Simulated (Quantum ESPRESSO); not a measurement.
# AlGaAs₂: zone-centre modes as displacements

AlGaAs₂, tetragonal, space group P4̄m2 (No. 115), with a = 3.982 Å and c = 5.608 Å. Drawn are two of the zone-centre modes. The arrows give direction and relative size of each atom's displacement. Modes computed with LDA in Quantum ESPRESSO (a plane-wave cutoff of 680 eV and 8 × 8 × 4 k-points), at the computed lattice constants.

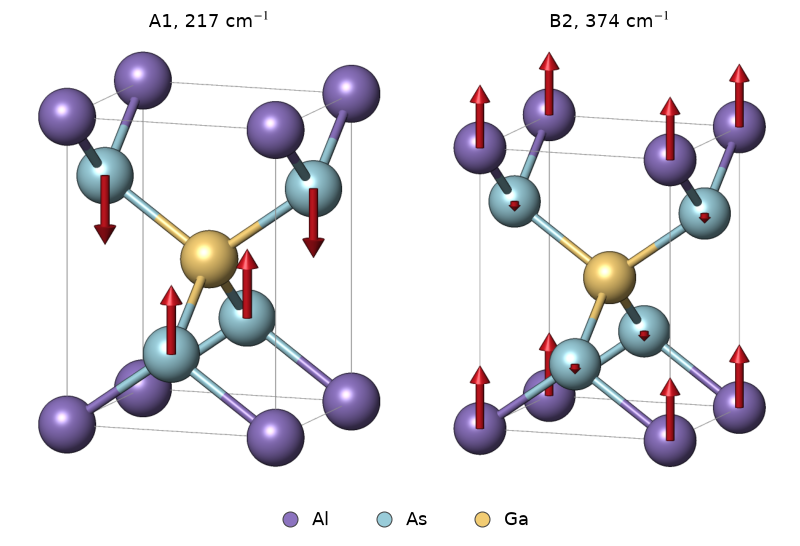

The A1 mode at 217 cm⁻¹: the Al atom and the Ga atom stay at rest and the As atoms move. It absorbs no infrared light. The B2 mode at 374 cm⁻¹: Al has 87 % of the kinetic energy. It absorbs infrared light. For polar vibrations these are the transverse frequencies; the longitudinal partner, which the crystal's own electric field lifts, lies higher.

The structure was drawn up for calculations; no measured crystal of this kind stands behind it.

Wall times in the study that this comes from, which may hold more runs than are used here (LDA, AlGaAs2, 4 atoms, k-mesh 8×8×4, cutoff 50 Ry), on shared hosts:

| program | run | hardware | wall time |
| --- | --- | --- | --- |
| Quantum ESPRESSO's pw.x | SCF | 4 MPI ranks of Intel Xeon at 2.70GHz | 28 s |
| Quantum ESPRESSO's ph.x | phonons by linear response | 4 MPI ranks of Intel Xeon at 2.70GHz | 16 min |
| Quantum ESPRESSO's dynmat.x | zone-centre modes, IR and Raman | 1 thread of Intel Xeon at 2.70GHz | 0.75 s |

Each time is that of one step. Some steps read the files of earlier runs, which need not all be listed here.

[This study's Quantum ESPRESSO runs used version 7.5.]
